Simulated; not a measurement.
C$_{4}$H$_{5}$N (charge +1): geometry relaxation

System: C$_{4}$H$_{5}$N ((Z)-2-Butenenitrile), charge +1, multiplicity 2.
Method: HF/STO-3G, UHF.

The geometry was optimised with HF/STO-3G. Figures and captions count atoms from 1; the log counts them from 0 in places.

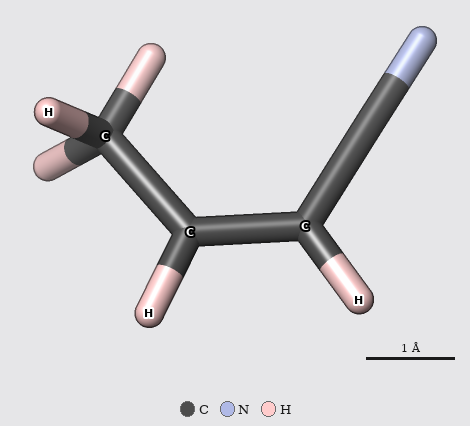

**Figure 1.** The input geometry (stick view, seen at a tilt). Bond lengths as drawn: C–C 1.32 to 1.52 Å, C–H 1.08 to 1.09 Å and C–N 1.16 Å.

Key numbers

```csv
quantity,value
outcome,converged
total energy,−205.957251 hartree
basis functions,30
largest force,0.002 eV/Å
⟨S²⟩,1.364
SCF solution under orbital rotations,stable
hardware,"1 thread of Arm Neoverse V2, 24 GiB of memory available, shared host"
wall time,6.6 s
peak memory,0.087 GiB
```

Remarks

⟨S²⟩ is 1.36 against 0.75 for a pure state: the solution is spin-contaminated.

The input
```yaml
crystal:
  periodic: [false, false, false]
  atoms:
    - symbol: C
      position_ang: [-0.888706, -0.920888, 0.336766]
    - symbol: C
      position_ang: [0.515831, -0.365308, 0.493216]
    - symbol: C
      position_ang: [1.004980, 0.696650, -0.117004]
    - symbol: C
      position_ang: [0.244737, 1.513611, -1.057072]
    - symbol: "N"
      position_ang: [-0.351416, 2.166004, -1.803246]
    - symbol: H
      position_ang: [-1.471798, -0.326689, -0.359121]
    - symbol: H
      position_ang: [-0.845479, -1.945512, -0.026482]
    - symbol: H
      position_ang: [-1.394534, -0.930905, 1.299939]
    - symbol: H
      position_ang: [1.162260, -0.908638, 1.176735]
    - symbol: H
      position_ang: [2.024135, 1.021655, 0.056269]
basis:
  gaussian: {orbitals: STO-3G}
total_charge: 1
magnetization: {spin_polarized: true, initial_magnetization: 1}
hamiltonian: {xc: hf}
relax: {}
```

Run as:
```bash
dft run run.yaml --threads 1 --pin off --max-ram 3480MiB --events-out events.jsonl --progress --plain --runs-dir runs
```

Log
```
The last accepted step is kept in runs//last_step.txt (removed where the run ends without a failure and the disk answers)
Functional definition: HF
  name "HF"
  exchange = exact_x
  correlation = 0
452 factors; integrals over basis functions are off by at most 1.2e-5 eV
mean field evaluation 1: about -5599.4550 eV, gradient 2.4e1 eV
mean field evaluation 2: about -5599.5327 eV, gradient 2.4e1 eV
mean field evaluation 4: about -5603.3729 eV, gradient 2.7e0 eV
mean field evaluation 8: about -5603.5765 eV, gradient 5.7e-1 eV
mean field evaluation 16: about -5599.9427 eV, gradient 1.6e1 eV
mean field -5603.63162934 eV, -205.9296641003 hartree, gradient 8.9e-5 eV, S^2 0.981529; 1 other end points of the search recorded, 0 dependent functions left out
the calculation of the forces begins
reference -5603.63162934 eV, -205.9296641003 hartree; 18, 17 occupied and 12, 13 virtual orbitals, 452 factors
relax step   1: F+E_penalty+E_count = -5603.63162934 eV  Δ(F+E_penalty+E_count) = +0.000e0 eV  max|allowed force component| = 7.361e0 eV/Å  Δτ_max = 0.0000 Å  (85 SCF iters, accepted)
these checks for a lower state are left out or cut short: starts, cluster_reference, orbital_swaps, neighbouring_geometries, increment
452 factors; integrals over basis functions are off by at most 1.1e-5 eV
mean field evaluation 32: about -5604.2399 eV, gradient 5.1e-1 eV
mean field -5604.32064685 eV, -205.9549850266 hartree, gradient 2.3e-5 eV, S^2 1.208420; 0 other end points of the search recorded, 0 dependent functions left out
the calculation of the forces begins
reference -5604.32064685 eV, -205.9549850266 hartree; 18, 17 occupied and 12, 13 virtual orbitals, 452 factors
relax step   2: F+E_penalty+E_count = -5604.32064685 eV  Δ(F+E_penalty+E_count) = -6.890e-1 eV  max|allowed force component| = 1.709e0 eV/Å  Δτ_max = 0.0586 Å  (54 SCF iters, accepted)
these checks for a lower state are left out or cut short: starts, cluster_reference, orbital_swaps, neighbouring_geometries, increment
452 factors; integrals over basis functions are off by at most 1.2e-5 eV
mean field -5604.37622551 eV, -205.9570275047 hartree, gradient 1.5e-5 eV, S^2 1.310220; 0 other end points of the search recorded, 0 dependent functions left out
the calculation of the forces begins
reference -5604.37622551 eV, -205.9570275047 hartree; 18, 17 occupied and 12, 13 virtual orbitals, 452 factors
relax step   3: F+E_penalty+E_count = -5604.37622551 eV  Δ(F+E_penalty+E_count) = -5.558e-2 eV  max|allowed force component| = 5.126e-1 eV/Å  Δτ_max = 0.0253 Å  (46 SCF iters, accepted)
these checks for a lower state are left out or cut short: starts, cluster_reference, orbital_swaps, neighbouring_geometries, increment
452 factors; integrals over basis functions are off by at most 1.2e-5 eV
mean field -5604.38205468 eV, -205.9572417228 hartree, gradient 2.4e-5 eV, S^2 1.356455; 0 other end points of the search recorded, 0 dependent functions left out
the calculation of the forces begins
reference -5604.38205468 eV, -205.9572417228 hartree; 18, 17 occupied and 12, 13 virtual orbitals, 452 factors
relax step   4: F+E_penalty+E_count = -5604.38205468 eV  Δ(F+E_penalty+E_count) = -5.829e-3 eV  max|allowed force component| = 6.079e-2 eV/Å  Δτ_max = 0.0120 Å  (36 SCF iters, accepted)
these checks for a lower state are left out or cut short: starts, cluster_reference, orbital_swaps, neighbouring_geometries, increment
452 factors; integrals over basis functions are off by at most 1.2e-5 eV
mean field -5604.38215196 eV, -205.9572452980 hartree, gradient 1.1e-5 eV, S^2 1.362397; 0 other end points of the search recorded, 0 dependent functions left out
the calculation of the forces begins
reference -5604.38215196 eV, -205.9572452980 hartree; 18, 17 occupied and 12, 13 virtual orbitals, 452 factors
relax step   5: F+E_penalty+E_count = -5604.38215196 eV  Δ(F+E_penalty+E_count) = -9.729e-5 eV  max|allowed force component| = 1.614e-2 eV/Å  Δτ_max = 0.0031 Å  (39 SCF iters, accepted)
these checks for a lower state are left out or cut short: starts, cluster_reference, orbital_swaps, neighbouring_geometries, increment
452 factors; integrals over basis functions are off by at most 1.2e-5 eV
mean field -5604.38219265 eV, -205.9572467934 hartree, gradient 1.1e-5 eV, S^2 1.361987; 0 other end points of the search recorded, 0 dependent functions left out
the calculation of the forces begins
reference -5604.38219265 eV, -205.9572467934 hartree; 18, 17 occupied and 12, 13 virtual orbitals, 452 factors
relax step   6: F+E_penalty+E_count = -5604.38219265 eV  Δ(F+E_penalty+E_count) = -4.069e-5 eV  max|allowed force component| = 1.555e-2 eV/Å  Δτ_max = 0.0026 Å  (38 SCF iters, accepted)
these checks for a lower state are left out or cut short: starts, cluster_reference, orbital_swaps, neighbouring_geometries, increment
452 factors; integrals over basis functions are off by at most 1.2e-5 eV
mean field evaluation 64: about -5604.3822 eV, gradient 2.8e-4 eV
mean field -5604.38222350 eV, -205.9572479269 hartree, gradient 9.7e-6 eV, S^2 1.365369; 0 other end points of the search recorded, 0 dependent functions left out
the calculation of the forces begins
reference -5604.38222350 eV, -205.9572479269 hartree; 18, 17 occupied and 12, 13 virtual orbitals, 452 factors
relax step   7: F+E_penalty+E_count = -5604.38222350 eV  Δ(F+E_penalty+E_count) = -3.084e-5 eV  max|allowed force component| = 3.784e-2 eV/Å  Δτ_max = 0.0155 Å  (35 SCF iters, accepted)
these checks for a lower state are left out or cut short: starts, cluster_reference, orbital_swaps, neighbouring_geometries, increment
452 factors; integrals over basis functions are off by at most 1.2e-5 eV
mean field -5604.38226989 eV, -205.9572496319 hartree, gradient 1.0e-5 eV, S^2 1.363871; 0 other end points of the search recorded, 0 dependent functions left out
the calculation of the forces begins
reference -5604.38226989 eV, -205.9572496319 hartree; 18, 17 occupied and 12, 13 virtual orbitals, 452 factors
relax step   8: F+E_penalty+E_count = -5604.38226989 eV  Δ(F+E_penalty+E_count) = -4.640e-5 eV  max|allowed force component| = 1.267e-2 eV/Å  Δτ_max = 0.0031 Å  (37 SCF iters, accepted)
these checks for a lower state are left out or cut short: starts, cluster_reference, orbital_swaps, neighbouring_geometries, increment
452 factors; integrals over basis functions are off by at most 1.2e-5 eV
mean field -5604.38229683 eV, -205.9572506218 hartree, gradient 1.1e-5 eV, S^2 1.363957; 0 other end points of the search recorded, 0 dependent functions left out
the calculation of the forces begins
reference -5604.38229683 eV, -205.9572506218 hartree; 18, 17 occupied and 12, 13 virtual orbitals, 452 factors
relax step   9: F+E_penalty+E_count = -5604.38229683 eV  Δ(F+E_penalty+E_count) = -2.694e-5 eV  max|allowed force component| = 1.858e-3 eV/Å  Δτ_max = 0.0037 Å  (39 SCF iters, accepted)
452 factors; integrals over basis functions are off by at most 1.2e-5 eV
mean field evaluation 96: about -5604.3823 eV, gradient 8.9e-5 eV
mean field evaluation 128: about -5601.7535 eV, gradient 1.2e0 eV
mean field evaluation 160: about -5593.7690 eV, gradient 1.2e1 eV
```

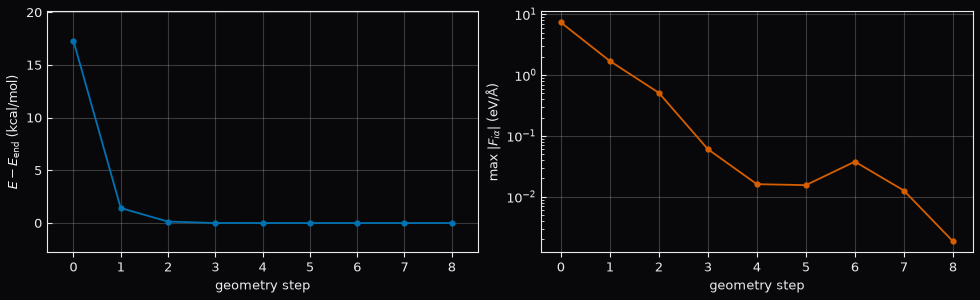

**Figure 2.** Progress of the relaxation, step by step (the first geometry is step 0 here and step 1 in the log).

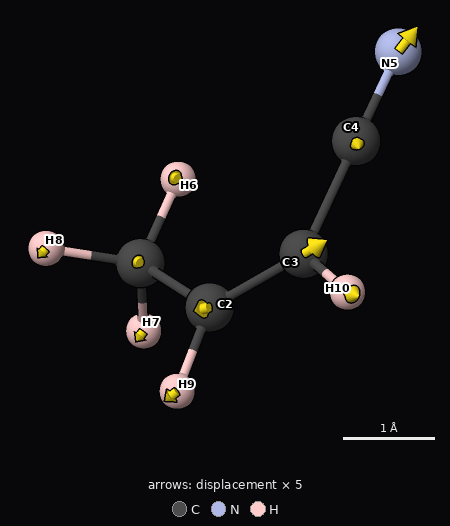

**Figure 3.** The starting structure with the displacements as yellow arrows, magnified 5 times (ball-and-stick view, seen at a tilt). The two geometries are laid on each other by the best rigid fit. Over 8 geometry steps the energy falls by 17.3 kcal/mol. Largest force component: 7.4 eV/Å at the start, 0.0019 eV/Å at the end. N5 moves most after the best rigid fit: 0.076 Å. Largest moves by element: N 0.076 Å, C 0.072 Å, H 0.048 Å. Distances before and after: C2–C3 1.319 → 1.438 Å, C4–N5 1.157 → 1.248 Å, C3–C4 1.459 → 1.398 Å, C2–H9 1.086 → 1.105 Å. Among the angles that change: C4–C3–H10 115.2° → 119.4°, C2–C1–H7 110.0° → 107.7°, C2–C3–H10 121.1° → 119.0°. (Atoms are counted from 1 in the order of the input.)

```
mean field -5604.38229683 eV, -205.9572506218 hartree, gradient 1.1e-5 eV, S^2 1.363957; 3 other end points of the search recorded, 0 dependent functions left out
the calculation of the forces begins
reference -5604.38229683 eV, -205.9572506218 hartree; 18, 17 occupied and 12, 13 virtual orbitals, 452 factors
Total energy: -5604.38229683 eV, -205.9572506218 hartree
Atom 0 at    -0.914557    -0.931845     0.334293 Å, force     0.001102    -0.000387    -0.001087 eV/Å
Atom 1 at     0.483611    -0.400824     0.506697 Å, force    -0.001642     0.001411     0.000200 eV/Å
Atom 2 at     1.030243     0.754607    -0.151067 Å, force     0.000371     0.000540     0.000232 eV/Å
Atom 3 at     0.273473     1.515845    -1.046389 Å, force     0.000142     0.000280    -0.000076 eV/Å
Atom 4 at    -0.366717     2.222551    -1.851566 Å, force     0.000079    -0.000356     0.000094 eV/Å
Atom 5 at    -1.501917    -0.340886    -0.362648 Å, force     0.000630    -0.000766    -0.000469 eV/Å
Atom 6 at    -0.837728    -1.969542    -0.006061 Å, force    -0.001858     0.000228    -0.000297 eV/Å
Atom 7 at    -1.388639    -0.951259     1.320926 Å, force     0.001772    -0.000317     0.001128 eV/Å
Atom 8 at     1.154916    -0.941902     1.198479 Å, force    -0.000340    -0.000241     0.000374 eV/Å
Atom 9 at     2.067324     1.043236     0.057337 Å, force    -0.000255    -0.000392    -0.000100 eV/Å
Dipole moment:     0.457014    -0.657109     0.691821 e Å
```

Trajectory as extended XYZ (Å, eV, eV/Å), 9 frames, from step=1 to step=9
```
10
Properties=species:S:1:pos:R:3:forces:R:3 step=1 energy=-5603.63163
C    -0.8887   -0.9209    0.3368   -0.0843   0.5609  -0.4635
C     0.5158   -0.3653    0.4932   -3.9167  -6.3944   3.2716
C     1.0050    0.6966   -0.1170    1.4865   7.3607  -5.0179
C     0.2447    1.5136   -1.0571    3.9437  -4.5295   5.0997
N    -0.3514    2.1660   -1.8032   -3.0559   3.3851  -3.8562
H    -1.4718   -0.3267   -0.3591   -0.0129   0.0769  -0.0642
H    -0.8455   -1.9455   -0.0265    0.2670  -0.2825   0.0474
H    -1.3945   -0.9309    1.2999    0.1353  -0.0394   0.3652
H     1.1623   -0.9086    1.1767    0.5281  -0.3412   0.4798
H     2.0241    1.0217    0.0563    0.7093   0.2033   0.1381
10
Properties=species:S:1:pos:R:3:forces:R:3 step=2 energy=-5604.32065
C    -0.9147   -0.9343    0.3363    0.0680   0.1179  -0.0621
C     0.4861   -0.3996    0.5071   -0.5988  -0.7092   0.2952
C     1.0241    0.7418   -0.1436    0.1389   1.4071  -1.0195
C     0.2770    1.5332   -1.0587    1.1439  -1.6135   1.7085
N    -0.3480    2.2131   -1.8379   -0.9327   1.0451  -1.1860
H    -1.5053   -0.3442   -0.3596    0.0186  -0.0089   0.0145
H    -0.8335   -1.9703   -0.0074   -0.0179  -0.0150   0.0229
H    -1.3848   -0.9515    1.3246   -0.0090  -0.0314   0.0015
H     1.1406   -0.9518    1.2008    0.1857   0.0211   0.0606
H     2.0585    1.0637    0.0383    0.0034  -0.2131   0.1645
10
Properties=species:S:1:pos:R:3:forces:R:3 step=3 energy=-5604.37623
C    -0.9158   -0.9292    0.3320    0.0441  -0.0168   0.0315
C     0.4844   -0.4016    0.5080   -0.0420  -0.0873   0.0481
C     1.0326    0.7517   -0.1477    0.0189   0.3128  -0.2311
C     0.2778    1.5205   -1.0486    0.3486  -0.4812   0.5126
N    -0.3719    2.2061   -1.8424   -0.2971   0.3317  -0.3769
H    -1.5020   -0.3363   -0.3644    0.0064   0.0003   0.0025
H    -0.8390   -1.9669   -0.0093   -0.0094   0.0125  -0.0048
H    -1.3890   -0.9506    1.3193   -0.0055   0.0049  -0.0146
H     1.1529   -0.9457    1.2011   -0.0122   0.0206  -0.0203
H     2.0700    1.0520    0.0520   -0.0517  -0.0975   0.0531
10
Properties=species:S:1:pos:R:3:forces:R:3 step=4 energy=-5604.38206
C    -0.9141   -0.9290    0.3324   -0.0070   0.0008  -0.0053
C     0.4845   -0.4007    0.5070    0.0202   0.0201  -0.0013
C     1.0339    0.7548   -0.1495   -0.0145   0.0052  -0.0128
C     0.2781    1.5171   -1.0459    0.0282  -0.0608   0.0584
N    -0.3800    2.2080   -1.8472   -0.0250   0.0439  -0.0438
H    -1.4987   -0.3348   -0.3641   -0.0075  -0.0045   0.0002
H    -0.8394   -1.9661   -0.0104    0.0007   0.0028   0.0021
H    -1.3894   -0.9494    1.3185    0.0031  -0.0004  -0.0022
H     1.1542   -0.9427    1.1996    0.0009  -0.0025   0.0003
H     2.0710    1.0427    0.0595    0.0008  -0.0045   0.0045
10
Properties=species:S:1:pos:R:3:forces:R:3 step=5 energy=-5604.38215
C    -0.9144   -0.9291    0.3325   -0.0008  -0.0032   0.0074
C     0.4842   -0.3998    0.5072    0.0033  -0.0024  -0.0161
C     1.0337    0.7547   -0.1501    0.0014   0.0092   0.0063
C     0.2785    1.5171   -1.0459   -0.0128  -0.0148   0.0046
N    -0.3787    2.2106   -1.8484    0.0086   0.0075  -0.0026
H    -1.5011   -0.3368   -0.3639    0.0039   0.0029   0.0000
H    -0.8384   -1.9663   -0.0094    0.0009  -0.0006   0.0000
H    -1.3888   -0.9498    1.3189   -0.0016  -0.0004   0.0004
H     1.1544   -0.9425    1.1988   -0.0040   0.0016   0.0035
H     2.0707    1.0418    0.0603    0.0010   0.0002  -0.0035
10
Properties=species:S:1:pos:R:3:forces:R:3 step=6 energy=-5604.38219
C    -0.9144   -0.9294    0.3328   -0.0017  -0.0033   0.0076
C     0.4840   -0.3998    0.5073    0.0069  -0.0032  -0.0156
C     1.0332    0.7547   -0.1502   -0.0045   0.0069   0.0050
C     0.2776    1.5167   -1.0459   -0.0083  -0.0136   0.0059
N    -0.3767    2.2123   -1.8488    0.0038   0.0096  -0.0062
H    -1.5012   -0.3372   -0.3636    0.0029   0.0016   0.0005
H    -0.8384   -1.9667   -0.0089    0.0027  -0.0012  -0.0034
H    -1.3889   -0.9505    1.3191   -0.0018   0.0028   0.0025
H     1.1546   -0.9424    1.1987   -0.0044   0.0010   0.0046
H     2.0702    1.0423    0.0596    0.0045  -0.0007  -0.0009
10
Properties=species:S:1:pos:R:3:forces:R:3 step=7 energy=-5604.38222
C    -0.9146   -0.9319    0.3343    0.0068  -0.0049  -0.0116
C     0.4839   -0.4015    0.5055   -0.0151   0.0218   0.0378
C     1.0296    0.7554   -0.1500    0.0105  -0.0204  -0.0194
C     0.2735    1.5156   -1.0463   -0.0146   0.0182  -0.0150
N    -0.3657    2.2223   -1.8529    0.0072  -0.0085   0.0105
H    -1.5029   -0.3401   -0.3611    0.0012  -0.0009  -0.0010
H    -0.8379   -1.9690   -0.0076   -0.0062  -0.0050  -0.0019
H    -1.3871   -0.9528    1.3215    0.0008   0.0001   0.0042
H     1.1541   -0.9409    1.1996    0.0045  -0.0076  -0.0116
H     2.0671    1.0429    0.0570    0.0049   0.0071   0.0080
10
Properties=species:S:1:pos:R:3:forces:R:3 step=8 energy=-5604.38227
C    -0.9146   -0.9326    0.3349   -0.0021   0.0115  -0.0067
C     0.4833   -0.4009    0.5068    0.0091  -0.0094  -0.0041
C     1.0298    0.7539   -0.1522   -0.0106   0.0079   0.0127
C     0.2725    1.5152   -1.0471    0.0065  -0.0024  -0.0006
N    -0.3639    2.2249   -1.8525   -0.0048   0.0012  -0.0034
H    -1.5019   -0.3409   -0.3614   -0.0052  -0.0028   0.0008
H    -0.8380   -1.9699   -0.0067    0.0005  -0.0018   0.0027
H    -1.3878   -0.9523    1.3219   -0.0022  -0.0033   0.0004
H     1.1546   -0.9417    1.1988    0.0019   0.0032   0.0013
H     2.0659    1.0443    0.0575    0.0069  -0.0041  -0.0031
10
Properties=species:S:1:pos:R:3:forces:R:3 step=9 energy=-5604.38230
C    -0.9146   -0.9318    0.3343    0.0011  -0.0004  -0.0011
C     0.4836   -0.4008    0.5067   -0.0016   0.0014   0.0002
C     1.0302    0.7546   -0.1511    0.0004   0.0005   0.0002
C     0.2735    1.5158   -1.0464    0.0001   0.0003  -0.0001
N    -0.3667    2.2226   -1.8516    0.0001  -0.0004   0.0001
H    -1.5019   -0.3409   -0.3626    0.0006  -0.0008  -0.0005
H    -0.8377   -1.9695   -0.0061   -0.0019   0.0002  -0.0003
H    -1.3886   -0.9513    1.3209    0.0018  -0.0003   0.0011
H     1.1549   -0.9419    1.1985   -0.0003  -0.0002   0.0004
H     2.0673    1.0432    0.0573   -0.0003  -0.0004  -0.0001
```

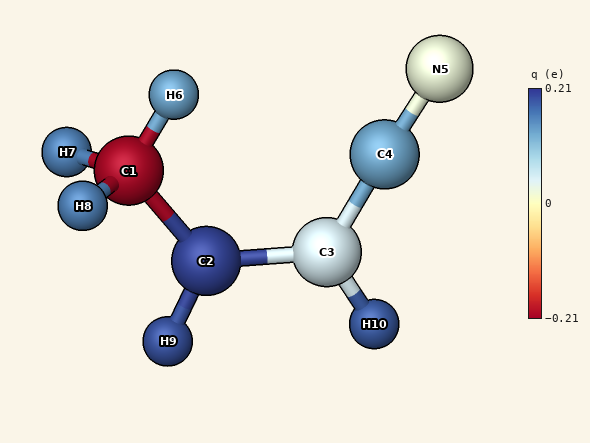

**Figure 4.** Mulliken charges, as the colour of each atom (ball-and-stick view, seen at a tilt; atoms are numbered from 1 in the order of the input). By element: C −0.20 to +0.20, N +0.02 and H +0.13 to +0.19 e.
